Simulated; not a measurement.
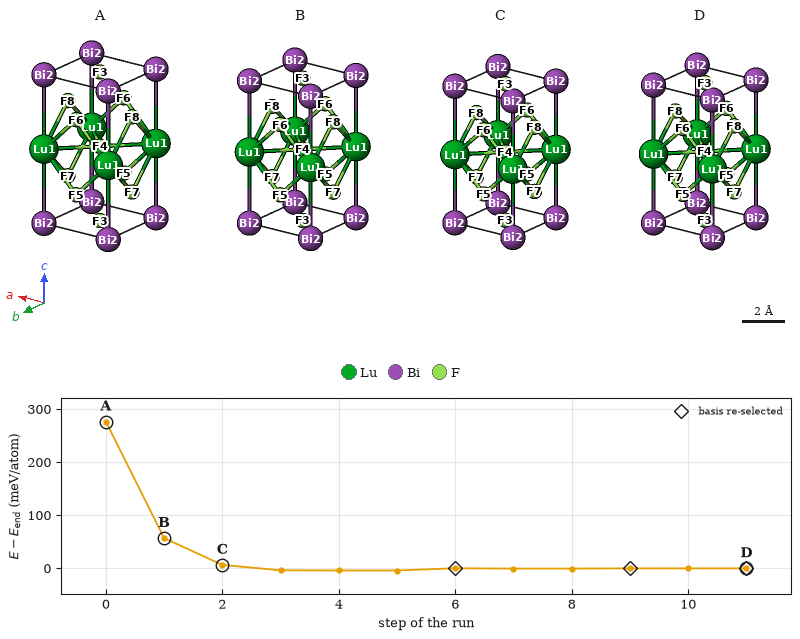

Frames of a relaxation of solid LuBiF6 (built on the TiAlNi6-123 type type), marked on the history of the run. The picture is a ball-and-stick view of the cell of the calculation, seen from a free direction.

The calculation used DFT, PBEsol, plane waves, PAW. Settings: plane-wave cutoff 420 eV; k-point mesh 6 × 6 × 4; occupations fermi dirac; smearing width 0.03 eV; no spin polarisation; cell and atoms relaxed; force threshold 0.01 eV/Å; at most 120 steps.

What happens along the run?

The largest moves relative to the cell, 0.092 Å, are those of F5, F6, F7 and F8. F6 goes along −c. Lu and Bi stay in place. The volume changes by −22.4 %, with a = b 3.835 → 3.509 Å (−8.5 %), c 7.563 → 7.013 Å (−7.3 %). Near-neighbour distances that change, for instance: Lu1–Lu1 3.835 → 3.509 Å, Lu1–F5 2.709 → 2.431 Å, Lu1–Bi2 3.781 → 3.506 Å, Lu1–F4 2.712 → 2.481 Å. Bond angles that change, for instance: Lu1–F7–Lu1 90.1° → 92.4°. The space group stays P4/mmm (No. 123). After 8 accepted moves (11 points after the start) the energy has fallen by 277 meV per atom. The largest force component goes from 0.52 to under 0.0001 eV/Å. Pressure: −21.02 GPa at the start and 0.00 GPa at the end. At 3 points the geometry stayed and the basis and grid were re-selected for the new cell (energy shift of 4.2 meV per atom at most each time). Cost: 23 s on 4 threads of Intel(R) Xeon(R) Platinum 8488C (Sapphire Rapids), with other jobs on the host, peak memory 0.62 GiB. Energy changes below include the shifts from bases selected anew. From step 0 to 1: F atoms move most (0.04 Å), volume −13.4 %, energy −220 meV per atom. From step 1 to 2: F atoms move most (0.09 Å), volume −13.5 %, energy −50.5 meV per atom. From step 2 to 11: F atoms move most (0.04 Å), volume +3.6 %, energy −6.5 meV per atom.
